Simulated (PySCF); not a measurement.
**C$_{3}$H$_{2}$F$_{4}$ (SMILES C=C(F)C(F)(F)F): density, localisation and related maps**

Input

```
{"job": {"kind": "uv", "xc": "PBE0", "basis": "def2-SVPD", "nstates": 6, "ntriplets": 2}, "charge": 0, "multiplicity": 1}
C      1.193545    -0.412335    -0.686075
C      0.428152     0.356543     0.061612
F      0.866567     1.500165     0.606231
C     -1.018874     0.078564     0.412809
F     -1.838404     1.047079    -0.012503
F     -1.205565    -0.039910     1.732737
F     -1.439953    -1.063291    -0.145404
H      2.213905    -0.137710    -0.884814
H      0.814189    -1.323112    -1.109773
```

Run with:

```sh
OMP_NUM_THREADS=1 python probes_run.py task.json out
```

Geometry: GFN2-xTB.

Method: PBE0/def2-SVPD, SCF density, gas phase (PySCF 2.14.0).

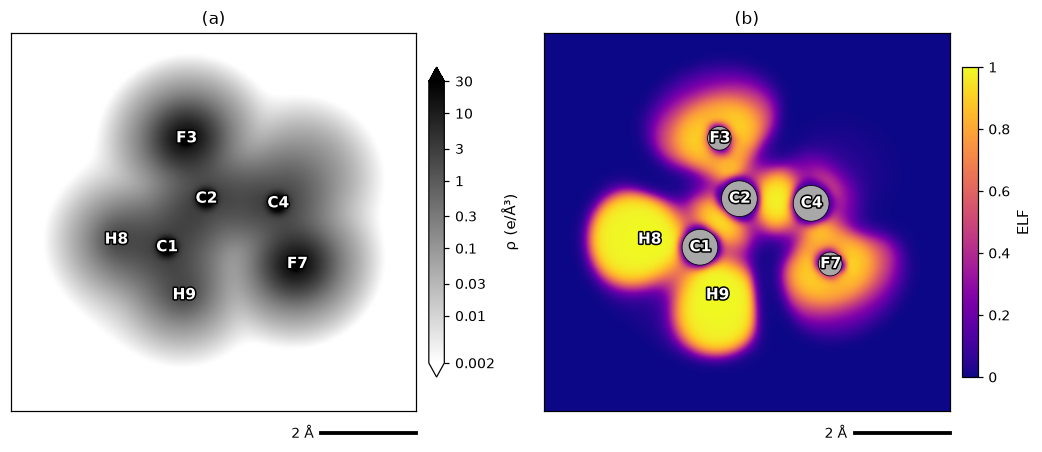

Figure 1. (a) electron density; (b) electron localisation function on the plane of atoms C1, C2 and C4. Grey discs cover the atomic cores in the ELF map.

**What does the map show?**

Atoms in the plane: C, F and H. C–C (1.32 Å): ρ is about 2.4 e/Å³ halfway; the ELF peaks at about 0.90 between the atoms: a multiple bond. C–F (1.34 Å): the density is about 2.3 e/Å³ at the midpoint; the ELF peaks at about 0.85 between the atoms: a shared but strongly polarised pair. C–H (1.07 Å): ρ at the midpoint is about 2 e/Å³; the ELF climbs to about 1 towards the hydrogen, as it does in any bond to H (a covalent bond by its length). C–C (1.51 Å): ρ at the midpoint is about 1.8 e/Å³; the ELF peaks at about 1 between the atoms, as expected for localised, covalent bonding. The ELF also peaks beside F7 and F3, away from the bonds: lone-pair regions.

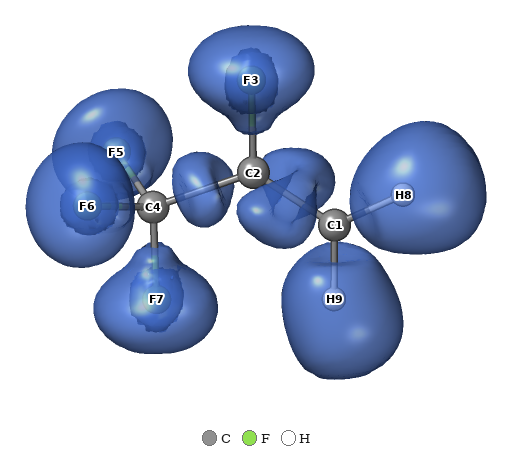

Figure 2. Isosurface of the electron localisation function at 0.75 (blue), seen at a tilt. Only the valence region is drawn (cores and ρ < 0.01 e/Å³ removed).

**Where are the electrons localised?**

The surface consists of two regions between bonded C–C atoms (shared pairs), two regions around hydrogen nuclei and four regions on F in which the atom's valence shell and bonds are merged.

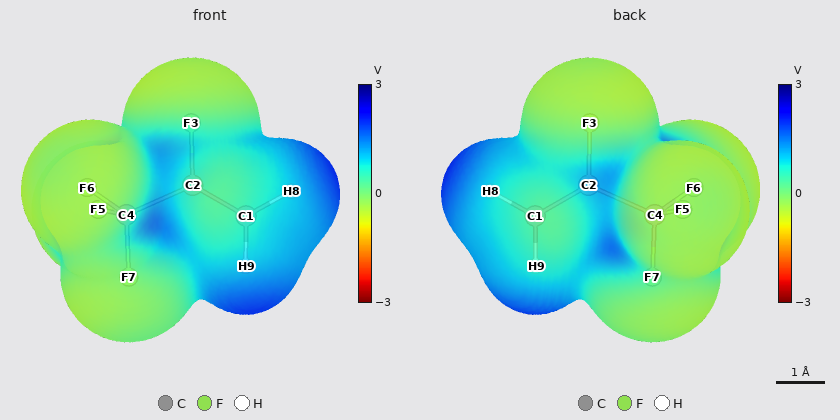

Figure 3. The molecular electrostatic potential painted on the density surface at 0.004 e/bohr³, seen from the front and from behind; red is negative and blue positive.

**Describe the electrostatic potential map.**

The most negative region (about −0.4 V) lies over F3, F5 and F6, the most positive (about +2.0 V) over H8 and H9.

**What dipole moment does the calculation give?**

Its dipole moment is 2.33 D.

The TDDFT PBE0/def2-SVPD run behind this (9 atoms in its input) took 24 s (wall time) on one thread of Arm Neoverse V1, with a peak memory of 0.77 GiB. The host was shared with other jobs, which can slow a run.
